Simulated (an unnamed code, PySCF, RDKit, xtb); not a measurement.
# CH3F3GeSi: from the formula to a structure, part 2 of 3

Given the formula CH3F3GeSi and nothing else, which arrangement of the atoms is the most stable in the gas at 298.15 K, and what are its properties?

xtb, the unnamed code and PySCF; isolated molecules. Earlier steps stand in the parts before.

## 6. Relaxing the best candidates

3 candidates are relaxed at B3LYP-D3(BJ)/def2-SVP (chosen among the lowest in one piece). The first, c475a:

input.yaml reads:

```yaml
crystal:
  periodic: [false, false, false]
  atoms:
    - {symbol: C, position_ang: [0.944351, 2.522687, -0.063175]}
    - {symbol: F, position_ang: [-1.111485, 0.654722, -0.541759]}
    - {symbol: F, position_ang: [0.308590, 0.042496, 1.431116]}
    - {symbol: F, position_ang: [-1.403019, 1.874500, 1.601057]}
    - {symbol: Ge, position_ang: [0.816905, 2.205606, -2.095919]}
    - {symbol: Si, position_ang: [-0.263308, 1.300091, 0.652816]}
    - {symbol: H, position_ang: [1.655309, 0.825445, -1.962820]}
    - {symbol: H, position_ang: [1.955018, 2.352309, 0.302940]}
    - {symbol: H, position_ang: [0.662057, 3.544602, 0.192155]}
basis:
  gaussian:
    orbitals: def2-SVP
hamiltonian:
  xc: {name: B3LYP}
  dispersion: d3bj
scf:
  lower_state_search: off
relax:
  f_tol: 0.003
```

The run is started by

```bash
$ dft run input.yaml --threads 2 --pin off --max-ram 4350MiB --events-out events.jsonl --progress --plain --runs-dir runs
```

Standard output, cut to the lines that bear on the results:

```text
Warning: RAYON_NUM_THREADS=2 ignored (pool sized by the plan → 2); use --threads N
[...]
Functional definition: B3LYP
  name "B3LYP"
[...]
1242 factors; integrals over basis functions are off by at most 3.7e-4 eV
[...]
mean field -73621.58746116 eV, -2705.5434366933 hartree, gradient 6.9e-6 eV, S^2 0.000000; 0 other end points of the search recorded, 0 dependent functions left out
[...]
Atom 5 at    -0.266192     1.312282     0.643415 Å, force     0.000412    -0.000089    -0.000570 eV/Å
Atom 6 at     1.620934     0.777902    -1.916090 Å, force     0.000091    -0.000440     0.000404 eV/Å
Atom 7 at     1.923822     2.325790     0.345937 Å, force    -0.000166    -0.000037     0.000009 eV/Å
Atom 8 at     0.611221     3.552416     0.182138 Å, force     0.000062    -0.000071    -0.000095 eV/Å
Dipole moment:     0.352035     0.362603    -0.107339 e Å
Checks for a lower state left out: stability, starts, cluster_reference, orbital_swaps, neighbouring_geometries, increment
```

Run time: 23 s. Hardware: 2 threads of Intel Xeon 6975P-C (Granite Rapids), shared host.

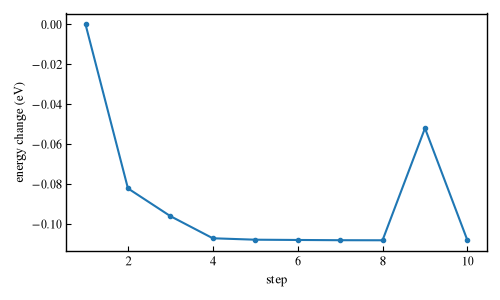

Energy along the run, all evaluated steps.

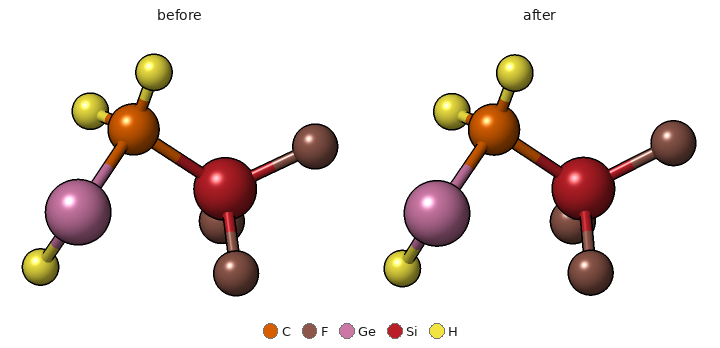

Before and after, at one scale.

After the run. Bond lengths: C1–Ge5 2.053 Å, C1–Si6 1.826 Å, F2–Si6 1.633 Å, F3–Si6 1.606 Å, F4–Si6 1.608 Å, Ge5–H7 1.605 Å, C1–H8 1.102 Å, C1–H9 1.100 Å. Some angles: Ge5–C1–Si6 103.3°, C1–Si6–F2 105.9°, C1–Si6–F3 114.9°, C1–Si6–F4 116.0°, F2–Si6–F3 106.2°, F2–Si6–F4 105.6°, F3–Si6–F4 107.4°, C1–Ge5–H7 92.0°, Ge5–C1–H8 111.2°, Ge5–C1–H9 111.0°.

## 7. The relaxed candidates

| label | spin | r2SCAN-D4/def2-SVP (kcal/mol) | B3LYP-D3(BJ)/def2-SVP, relaxed (kcal/mol) | time |
| --- | --- | --- | --- | --- |
| c475a | singlet | 0.0 | 0.0 | 23 s |
| c348a | singlet | 7.5 | 4.9 | 34 s |
| c475ar | singlet | 30.8 | 39.3 | 26 s |

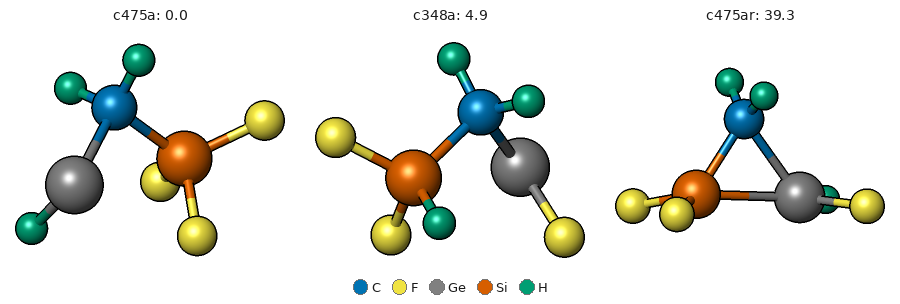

The relaxed structures, with energies at B3LYP-D3(BJ)/def2-SVP in kcal/mol.

## 8. Harmonic analysis of the finalists

The lowest few in one piece go on as finalists. Harmonic vibrations at B3LYP-D3(BJ)/def2-SVP test each finalist and give the zero-point energy and the thermal terms. The first, c475a:

input.yaml reads:

```yaml
crystal:
  periodic: [false, false, false]
  atoms:
    - {symbol: C, position_ang: [0.914126, 2.520643, -0.049472]}
    - {symbol: F, position_ang: [-1.096133, 0.717993, -0.631276]}
    - {symbol: F, position_ang: [0.407653, 0.047274, 1.367808]}
    - {symbol: F, position_ang: [-1.376811, 1.904614, 1.643407]}
    - {symbol: Ge, position_ang: [0.825798, 2.163543, -2.069456]}
    - {symbol: Si, position_ang: [-0.266192, 1.312282, 0.643415]}
    - {symbol: H, position_ang: [1.620934, 0.777902, -1.916090]}
    - {symbol: H, position_ang: [1.923822, 2.325790, 0.345937]}
    - {symbol: H, position_ang: [0.611221, 3.552416, 0.182138]}
basis:
  gaussian:
    orbitals: def2-SVP
hamiltonian:
  xc: {name: B3LYP}
  dispersion: d3bj
scf:
  lower_state_search: off
phonons: {}
```

The run is started by

```bash
$ dft run input.yaml --threads 2 --pin off --max-ram 4350MiB --events-out events.jsonl --progress --plain --runs-dir runs
```

Standard output, cut to the lines that bear on the results:

```text
Warning: RAYON_NUM_THREADS=2 ignored (pool sized by the plan → 2); use --threads N
[... 2 set-up lines as earlier in the session ...]
[...]
1239 factors; integrals over basis functions are off by at most 3.7e-4 eV
[...]
mean field -73621.69250805 eV, -2705.5472970952 hartree, gradient 8.2e-6 eV, S^2 0.000000; 0 other end points of the search recorded, 0 dependent functions left out
[...]
Atom 7 at     1.923822     2.325790     0.345937 Å, force    -0.000157    -0.000107     0.000041 eV/Å
Atom 8 at     0.611221     3.552416     0.182138 Å, force     0.000115     0.000061    -0.000162 eV/Å
Dipole moment:     0.352030     0.362609    -0.107337 e Å
Vibrations: 43.76 60.29 205.95 215.84 310.74 315.60 353.81 392.81 539.47 595.72 702.60 800.61 863.62 869.20 940.23 982.64 1014.49 1377.56 1888.00 3069.36 3145.00 cm⁻¹, zero-point energy 1.158465 eV
Checks for a lower state left out: stability, starts, cluster_reference, orbital_swaps, neighbouring_geometries, increment
```

Wall time 96 s (2 threads of Intel Xeon 6975P-C (Granite Rapids), shared host).

## 9. Zero-point energy and free-energy terms

At 298.15 K and 1 atm, ideal gas, rigid rotor and harmonic oscillator:

| label | SMILES | spin | point group | lowest mode (cm⁻¹) | zero-point (kcal/mol) | G − E (kcal/mol) |
| --- | --- | --- | --- | --- | --- | --- |
| c475a | [F][Si]([F])([F])[CH2][GeH] ‡ | singlet | C1 | 44 | 26.7 | 4.7 |
| c348a | [F][Ge][CH2][SiH]([F])[F] ‡ | singlet | C1 | 43 | 27.1 | 4.7 |
| c475ar | [F][Ge@@H]1[CH2][Si]1(F)F | singlet | C1 | 64 | 26.2 | 4.5 |

Chiral structures get −RT ln 2 for their mirror image.

‡ marks the bonded skeleton alone, with all bonds drawn single: no Lewis structure was assigned that passes a check against the bond lengths.

## 10. The final energy

Single points at CCSD(T)/def2-SVP + MP2/def2-TZVPP - MP2/def2-SVP on the refined geometries decide the order.

c475a, CCSD(T)/def2-SVP:

Edit input.yaml of step 8 so:

```diff
@@ -15,7 +15,4 @@
     orbitals: def2-SVP
-hamiltonian:
-  xc: {name: B3LYP}
-  dispersion: d3bj
-scf:
-  lower_state_search: off
-phonons: {}
+correlation:
+  method: ccsd_t
+  frozen_orbitals: {F: 1, Si: 5, H: 0, C: 1, Ge: 9}
```

The run is started by

```bash
$ dft run input.yaml --threads 2 --pin off --max-ram 4350MiB --events-out events.jsonl --progress --plain --runs-dir runs
```

Standard output, cut to the lines that bear on the results:

```text
Warning: RAYON_NUM_THREADS=2 ignored (pool sized by the plan → 2); use --threads N
Functional definition: HF
  name "HF"
[...]
1162 factors; integrals over basis functions are off by at most 1.2e-3 eV
[...]
mean field -73519.05579772 eV, -2701.7754675604 hartree, gradient 5.5e-6 eV, S^2 0.000000; 0 other end points of the search recorded, 0 dependent functions left out; unrestricted orbitals would lower it
18 core orbitals not correlated: weight in the atoms' cores, before any rotation towards them, 1.000 or more for the frozen orbitals, at most 0.000 for the correlated occupied ones
reference -73519.05579772 eV, -2701.7754675604 hartree; 23, 23 occupied and 80, 80 virtual orbitals, 1162 factors
second order -27.07897811 eV of doubles, -0.00000000 eV of singles
cycle   1  -26.97624144 eV  change    1.0e-1 eV  update   1.2e-1
[...]
cycle  10  -27.77658049 eV  change   -2.7e-5 eV  update   3.7e-5
perturbative correction -0.60317552 eV, -0.0221662917 hartree
Total energy: -73547.43555373 eV, -2702.8184043574 hartree
```

Wall time 15 s (2 threads of Intel Xeon 6975P-C (Granite Rapids), shared host); peak memory 0.7 GiB.

## 11. c475a at MP2/def2-TZVPP

Edit input.yaml of step 10 so:

```diff
@@ -1 +1,4 @@
+basis:
+  gaussian:
+    orbitals: def2-TZVPP
 crystal:
@@ -12,7 +15,4 @@
     - {symbol: H, position_ang: [0.611221, 3.552416, 0.182138]}
-basis:
-  gaussian:
-    orbitals: def2-SVP
 correlation:
-  method: ccsd_t
+  method: mp2
   frozen_orbitals: {F: 1, Si: 5, H: 0, C: 1, Ge: 9}
```

The run is started by

```bash
$ dft run input.yaml --threads 2 --pin off --max-ram 4350MiB --events-out events.jsonl --progress --plain --runs-dir runs
```

Standard output, cut to the lines that bear on the results:

```text
Warning: RAYON_NUM_THREADS=2 ignored (pool sized by the plan → 2); use --threads N
[... 2 set-up lines as earlier in the session ...]
[...]
1604 factors; integrals over basis functions are off by at most 1.1e-3 eV
[...]
mean field -73541.16087023 eV, -2702.5878139919 hartree, gradient 8.2e-6 eV, S^2 0.000000; 0 other end points of the search recorded, 0 dependent functions left out; unrestricted orbitals would lower it
[...]
18 core orbitals not correlated: weight in the atoms' cores, before any rotation towards them, 1.000 or more for the frozen orbitals, at most 0.000 for the correlated occupied ones
reference -73541.16087023 eV, -2702.5878139919 hartree; 23, 23 occupied and 215, 215 virtual orbitals, 1604 factors
second order -34.42885159 eV of doubles, -0.00000000 eV of singles
Total energy: -73575.58972182 eV, -2703.8530509510 hartree
```

Wall time 6.9 s (2 threads of Intel Xeon 6975P-C (Granite Rapids), shared host); peak memory 0.75 GiB.

## 12. c348a at CCSD(T)/def2-SVP

input.yaml reads:

```yaml
crystal:
  periodic: [false, false, false]
  atoms:
    - {symbol: C, position_ang: [1.204126, 1.983463, 0.406070]}
    - {symbol: F, position_ang: [0.367215, 2.839824, -2.218995]}
    - {symbol: F, position_ang: [-0.491719, 0.290907, 1.775955]}
    - {symbol: F, position_ang: [-0.382657, 0.535473, -1.313463]}
    - {symbol: Ge, position_ang: [1.125086, 0.065247, 1.073742]}
    - {symbol: Si, position_ang: [-0.127299, 2.096165, -0.866394]}
    - {symbol: H, position_ang: [-1.420079, 2.680498, -0.466692]}
    - {symbol: H, position_ang: [2.192050, 2.225461, -0.018251]}
    - {symbol: H, position_ang: [0.991833, 2.653386, 1.257002]}
basis:
  gaussian: {orbitals: def2-SVP}
correlation: {method: ccsd_t, frozen_orbitals: {F: 1, Si: 5, H: 0, C: 1, Ge: 9}}
```

The run is started by

```bash
$ dft run input.yaml --threads 2 --pin off --max-ram 4350MiB --events-out events.jsonl --progress --plain --runs-dir runs
```

Standard output, cut to the lines that bear on the results:

```text
Warning: RAYON_NUM_THREADS=2 ignored (pool sized by the plan → 2); use --threads N
[... 2 set-up lines as earlier in the session ...]
[...]
1162 factors; integrals over basis functions are off by at most 9.9e-4 eV
[...]
mean field -73518.73557410 eV, -2701.7636995594 hartree, gradient 9.7e-7 eV, S^2 0.000000; 0 other end points of the search recorded, 0 dependent functions left out
18 core orbitals not correlated: weight in the atoms' cores, before any rotation towards them, 1.000 or more for the frozen orbitals, at most 0.000 for the correlated occupied ones
reference -73518.73557410 eV, -2701.7636995594 hartree; 23, 23 occupied and 80, 80 virtual orbitals, 1162 factors
second order -27.10937645 eV of doubles, -0.00000000 eV of singles
cycle   1  -26.95186881 eV  change    1.6e-1 eV  update   1.3e-1
[...]
cycle  10  -27.78528301 eV  change   -4.1e-5 eV  update   2.6e-5
perturbative correction -0.62020967 eV, -0.0227922849 hartree
Total energy: -73547.14106678 eV, -2702.8075821613 hartree
```

It took 20 s on 2 threads of Intel Xeon 6975P-C (Granite Rapids), shared host; peak memory 0.69 GiB.

For c475a the log finds that unrestricted Hartree-Fock orbitals lie lower, a sign to watch the closed-shell reference there.

## 13. Putting it together

Energies in kcal/mol from c475a; G adds the thermal terms to the CCSD(T)/def2-SVP + MP2/def2-TZVPP - MP2/def2-SVP energy. The columns left of the relaxed level are at the tight-binding geometries, except for labels with r, relaxed at the screening level.

| label | SMILES | spin | r2SCAN-D4/def2-SVP | B3LYP-D3(BJ)/def2-SVP | HF/def2-SVP | MP2/def2-SVP | CCSD(T)/def2-SVP + MP2/def2-TZVPP - MP2/def2-SVP | G | share at equilibrium | T1 |
| --- | --- | --- | --- | --- | --- | --- | --- | --- | --- | --- |
| c475a | [F][Si]([F])([F])[CH2][GeH] ‡ | singlet | 0.0 | 0.0 | 0.0 | 0.0 | 0.0 | 0.0 | 100.0 % | 0.012 |
| c348a | [F][Ge][CH2][SiH]([F])[F] ‡ | singlet | 7.5 | 4.9 | 7.4 | 6.7 | 9.1 | 9.0 | < 0.1 % | 0.013 |
| c475ar | [F][Ge@@H]1[CH2][Si]1(F)F | singlet | 30.8 | 39.3 | 45.1 | 37.3 | 37.5 | 37.3 | < 0.1 % | 0.013 |

‡ marks the bonded skeleton alone, with all bonds drawn single: no Lewis structure was assigned that passes a check against the bond lengths.

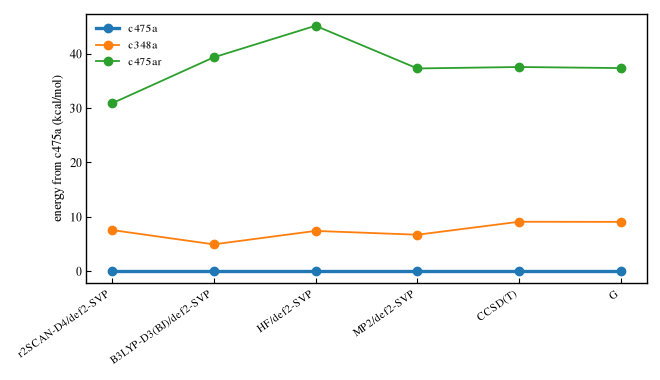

The finalists at each level, measured from c475a.

Lowest found: c475a, `[F][Si]([F])([F])[CH2][GeH]` ‡, a singlet of point group C1. Bond lengths: C1–Ge5 2.053 Å, C1–Si6 1.826 Å, F2–Si6 1.633 Å, F3–Si6 1.606 Å, F4–Si6 1.608 Å, Ge5–H7 1.605 Å, C1–H8 1.102 Å, C1–H9 1.100 Å. Some angles: Ge5–C1–Si6 103.3°, C1–Si6–F2 105.9°, C1–Si6–F3 114.9°, C1–Si6–F4 116.0°, F2–Si6–F3 106.2°, F2–Si6–F4 105.6°, F3–Si6–F4 107.4°, C1–Ge5–H7 92.0°, Ge5–C1–H8 111.2°, Ge5–C1–H9 111.0°.

```xyz
9

C     0.9141    2.5206   -0.0495
F    -1.0961    0.7180   -0.6313
F     0.4077    0.0473    1.3678
F    -1.3768    1.9046    1.6434
Ge    0.8258    2.1635   -2.0695
Si   -0.2662    1.3123    0.6434
H     1.6209    0.7779   -1.9161
H     1.9238    2.3258    0.3459
H     0.6112    3.5524    0.1821
```

‡ marks the bonded skeleton alone, with all bonds drawn single: no Lewis structure was assigned that passes a check against the bond lengths.

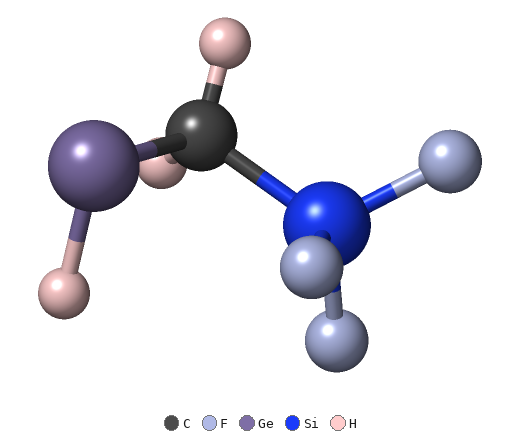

The lowest structure found, seen from a chosen angle (carbon dark grey, fluorine light blue, germanium purple, silicon blue, hydrogen pink).

(Continued in part 3 of 3.)
